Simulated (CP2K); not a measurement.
# C2H4Si (ethynylsilane): Pade/SZV-MOLOPT-SR-GTH (core potential)

What is the vertical singlet–triplet gap of C2H4Si (ethynylsilane) at Pade/SZV-MOLOPT-SR-GTH (core potential)? 

The results are computed with CP2K 2026.2.

## 1. Starting point

C2H4Si: 7 atoms, total charge 0, spin state singlet. SMILES: `C#C[SiH3]`. The shape is that of a PBE0-D4/def2-TZVP optimisation.

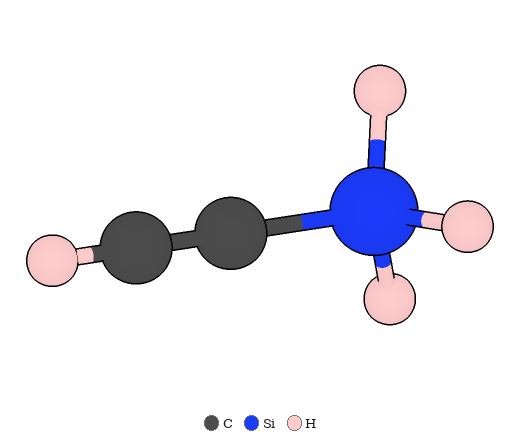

Viewed from a chosen angle; carbon dark grey, silicon blue, hydrogen pink.

## 2. The energy at Pade/SZV-MOLOPT-SR-GTH (core potential)

Contents of molecule.xyz:

```xyz
7

C     -0.580700    -1.871400     0.172200
C     -0.218500    -0.726500     0.062400
Si     0.329800     1.004300    -0.103800
H     -0.901000    -2.883500     0.269300
H     -0.094500     1.528300    -1.425000
H     -0.281700     1.818100     0.974900
H      1.807900     1.062900     0.004400
```

Contents of job.inp:

```
&GLOBAL
 PROJECT job
 RUN_TYPE ENERGY
 PRINT_LEVEL MEDIUM
&END GLOBAL

&FORCE_EVAL
 METHOD Quickstep
 &DFT
  BASIS_SET_FILE_NAME BASIS_MOLOPT
  POTENTIAL_FILE_NAME GTH_POTENTIALS
  ! Quickstep
  &QS
   METHOD GPW
   EPS_DEFAULT 1.0E-10
  &END QS
  &MGRID
   CUTOFF 400
   REL_CUTOFF 50
   NGRIDS 4
  &END MGRID
  ! cluster boundary conditions
  &POISSON
   PERIODIC NONE
   POISSON_SOLVER MULTIPOLE
  &END POISSON
  &SCF
   SCF_GUESS ATOMIC
   EPS_SCF 1.0E-06
   MAX_SCF 80
   ADDED_MOS 5
   &DIAGONALIZATION
    ALGORITHM STANDARD
   &END DIAGONALIZATION
   &MIXING
    METHOD DIRECT_P_MIXING
    ALPHA 0.4
   &END MIXING
  &END SCF
  ! functional
  &XC
   &XC_FUNCTIONAL PADE
   &END XC_FUNCTIONAL
  &END XC
  &PRINT
   &MOMENTS
    PERIODIC F
    REFERENCE COM
    MAX_MOMENT 1
   &END MOMENTS
   &MO ON
    ENERGIES T
    OCCUPATION_NUMBERS T
    NDIGITS 6
    &EACH
     QS_SCF 0
    &END EACH
    ADD_LAST NUMERIC
   &END MO
   &HIRSHFELD OFF
   &END HIRSHFELD
  &END PRINT
 &END DFT
 &SUBSYS
  ! box in angstrom
  &CELL
   ABC 9.7 11.7 9.4
   PERIODIC NONE
  &END CELL
  &TOPOLOGY
   COORD_FILE_NAME molecule.xyz
   COORD_FILE_FORMAT XYZ
   &CENTER_COORDINATES
   &END CENTER_COORDINATES
  &END TOPOLOGY
  &KIND C
   BASIS_SET SZV-MOLOPT-SR-GTH-q4
   POTENTIAL GTH-PADE-q4
  &END KIND
  &KIND Si
   BASIS_SET SZV-MOLOPT-SR-GTH-q4
   POTENTIAL GTH-PADE-q4
  &END KIND
  &KIND H
   BASIS_SET SZV-MOLOPT-SR-GTH-q1
   POTENTIAL GTH-PADE-q1
  &END KIND
 &END SUBSYS
&END FORCE_EVAL
```

Command:

```bash
OMP_NUM_THREADS=1 cp2k.psmp job.inp > job.out
```

What it wrote:

```text
CP2K| version string:                                       CP2K version 2026.2
[...]
 GLOBAL| Method name                                                        CP2K
[...]
 GLOBAL| Run type                                                         ENERGY
[...]
 DFT| Spin restricted Kohn-Sham (RKS) calculation                            RKS
 DFT| Multiplicity                                                             1
[...]
 DFT| Charge                                                                   0
[...]
 FUNCTIONAL| PADE:
 QS| Method:                                                                 GPW
[...]
 QS| Density cutoff [a.u.]:                                                200.0
[...]
 QS| Relative density cutoff [a.u.]:                                        25.0
[...]
                             - Atoms:                                          7
[...]
                             - Spherical basis functions:                     16
[...]
 Number of electrons:                                                         16
[...]
     1 P_Mix/Diag. 0.40E+00    0.3     1.31946549       -16.4674115289 -1.65E+01
[...]
    13 DIIS/Diag.  0.15E-06    0.3     0.00000016       -17.4546353769 -7.18E-11
  *** SCF run converged in    13 steps ***
[...]
  Overlap energy of the core charge distribution:               0.00002817499351
  Self energy of the core charge distribution:                -41.77788525833078
  Core Hamiltonian energy:                                     12.36721375490327
  Hartree energy:                                              17.80839320861140
  Exchange-correlation energy:                                 -5.85238525710893
  Total energy:                                               -17.45463537693152
[...]
                     Mulliken Population Analysis
 #  Atom  Element  Kind  Atomic population                           Net charge
       1     C        1          4.131057                             -0.131057
       2     C        1          4.133639                             -0.133639
       3     Si       2          4.135691                             -0.135691
       4     H        3          0.857846                              0.142154
       5     H        3          0.913941                              0.086059
       6     H        3          0.914267                              0.085733
       7     H        3          0.913560                              0.086440
 # Total charge                             16.000000                  0.000000
[...]
  Dipole moment [Debye]
    X=  0.5694883E-01 Y=  0.1668837E+00 Z= -0.1742546E-01  Total=      0.1771919
 ENERGY| Total FORCE_EVAL ( QS ) energy [hartree]            -17.454635376931524
[...]
```

It took 5.4 s on 1 thread of Arm Neoverse V2, shared host; peak memory 0.78 GiB.

## 3. The triplet, same level

Contents of run.inp:

```
&GLOBAL
   PROJECT run
   RUN_TYPE ENERGY
   PRINT_LEVEL MEDIUM
&END GLOBAL

&FORCE_EVAL
   METHOD QS
   &DFT
      BASIS_SET_FILE_NAME BASIS_MOLOPT
      POTENTIAL_FILE_NAME GTH_POTENTIALS
      MULTIPLICITY 3
      UNRESTRICTED_KOHN_SHAM T
      &QS
         METHOD GPW
         EPS_DEFAULT 1.0E-10
      &END QS
      &MGRID
         CUTOFF 400
         REL_CUTOFF 50
         NGRIDS 4
      &END MGRID
      &POISSON
         PERIODIC NONE
         POISSON_SOLVER MULTIPOLE
      &END POISSON
      &SCF
         SCF_GUESS ATOMIC
         EPS_SCF 1.0E-06
         MAX_SCF 150
         ADDED_MOS 5
         &DIAGONALIZATION
            ALGORITHM STANDARD
         &END DIAGONALIZATION
         &MIXING
            METHOD BROYDEN_MIXING
            ALPHA 0.4
            NBUFFER 8
         &END MIXING
      &END SCF
      &XC
         &XC_FUNCTIONAL PADE
         &END XC_FUNCTIONAL
      &END XC
      &PRINT
         &MOMENTS
            PERIODIC F
            REFERENCE COM
            MAX_MOMENT 1
         &END MOMENTS
         &MO ON
            ENERGIES T
            OCCUPATION_NUMBERS T
            NDIGITS 6
            &EACH
               QS_SCF 0
            &END EACH
            ADD_LAST NUMERIC
         &END MO
         &HIRSHFELD OFF
         &END HIRSHFELD
      &END PRINT
   &END DFT
   &SUBSYS
      &CELL
         ABC 9.7 11.7 9.4
         PERIODIC NONE
      &END CELL
      &COORD
         C      3.815850     4.511300     5.097250
         C      4.178050     5.656200     4.987450
         Si     4.726350     7.387000     4.821250
         H      3.495550     3.499200     5.194350
         H      4.302050     7.911000     3.500050
         H      4.114850     8.200800     5.899950
         H      6.204450     7.445600     4.929450
      &END COORD
      &KIND C
         BASIS_SET SZV-MOLOPT-SR-GTH-q4
         POTENTIAL GTH-PADE-q4
      &END KIND
      &KIND Si
         BASIS_SET SZV-MOLOPT-SR-GTH-q4
         POTENTIAL GTH-PADE-q4
      &END KIND
      &KIND H
         BASIS_SET SZV-MOLOPT-SR-GTH-q1
         POTENTIAL GTH-PADE-q1
      &END KIND
   &END SUBSYS
&END FORCE_EVAL
```

Command:

```bash
OMP_NUM_THREADS=1 cp2k.psmp run.inp > run.out
```

What it wrote, cut to the lines that bear on the results:

```text
CP2K| version string:                                       CP2K version 2026.2
[...]
 GLOBAL| Method name                                                        CP2K
[...]
 GLOBAL| Run type                                                         ENERGY
[...]
 DFT| Spin unrestricted (spin-polarized) Kohn-Sham calculation               UKS
 DFT| Multiplicity                                                             3
[...]
 DFT| Charge                                                                   0
[...]
 FUNCTIONAL| PADE:
 QS| Method:                                                                 GPW
[...]
 QS| Density cutoff [a.u.]:                                                200.0
[...]
 QS| Relative density cutoff [a.u.]:                                        25.0
[...]
                             - Atoms:                                          7
[...]
                             - Spherical basis functions:                     16
[...]
 Number of electrons:                                                          9
[...]
     1 NoMix/Diag. 0.40E+00    0.5     0.78328208       -16.4814786421 -1.65E+01
[...]
    54 Broy./Diag. 0.40E+00    1.1     0.00000039       -17.1971260618  1.38E-06
  *** SCF run converged in    54 steps ***
[...]
  Overlap energy of the core charge distribution:               0.00002817499351
  Self energy of the core charge distribution:                -41.77788525833078
  Core Hamiltonian energy:                                     12.94778811796704
  Hartree energy:                                              17.56517774981901
  Exchange-correlation energy:                                 -5.93223484621718
  Total energy:                                               -17.19712606176839
[...]
  Ideal and single determinant S**2 :                    2.000000       2.003856
[...]
                     Mulliken Population Analysis
 #  Atom  Element  Kind  Atomic population (alpha,beta) Net charge  Spin moment
       1     C        1         2.565927     1.539925    -0.105852     1.026002
       2     C        1         2.510536     1.586838    -0.097374     0.923698
[...]
  Dipole moment [Debye]
    X= -0.4901226E-01 Y= -0.1608732E+00 Z=  0.8957184E-02  Total=      0.1684120
 ENERGY| Total FORCE_EVAL ( QS ) energy [hartree]            -17.197126061768394
[...]
```

It took 59 s on 1 thread of Arm Neoverse V2, shared host; peak memory 2.1 GiB.

## 4. Summary of results

At Pade/SZV-MOLOPT-SR-GTH (core potential):

| quantity | value |
| --- | --- |
| singlet: total energy | -17.45464 Eh |
| singlet: dipole moment | 0.18 D |
| singlet: HOMO energy | -6.49 eV |
| singlet: LUMO energy | 1.67 eV |
| singlet: HOMO–LUMO gap | 8.15 eV |
| triplet: total energy | -17.19713 Eh |
| triplet: dipole moment | 0.17 D |
| triplet: HOMO energy (highest over α and β) | 0.60 eV |
| triplet: ⟨S²⟩ | 2.004 |
| vertical energy of the triplet above the singlet | 7.007 eV |

In words: At this shape the triplet lies 7.01 eV (162 kcal/mol) above the singlet. In a minimal basis such a difference can be off by several eV, whatever the method.
